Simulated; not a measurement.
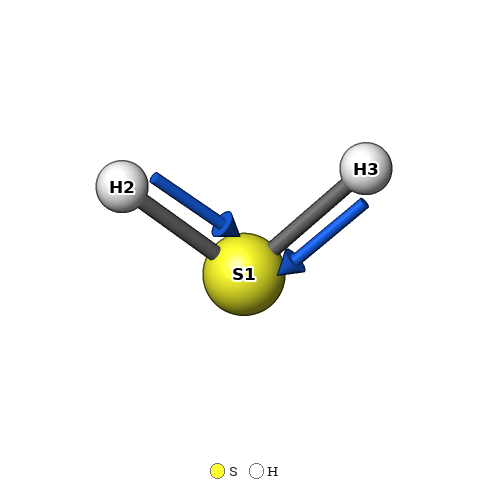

The arrows show one normal mode. Harmonic vibrations computed with RKS PBE0-D4/def2-TZVP at a stationary point of the same level.

> What kind of motion is it?

Mostly in-phase stretching of 2 S–H bonds.

> At what wavenumber does it lie?

2725 cm⁻¹; it is mode 2 of 3 counted from the lowest.

Run time: the PBE0-D4/def2-TZVP vibrational analysis behind this (3 atoms in its input) took 1.1 s (wall time) on 4 threads of Arm Neoverse V2. The host was shared, and the program was a development build.
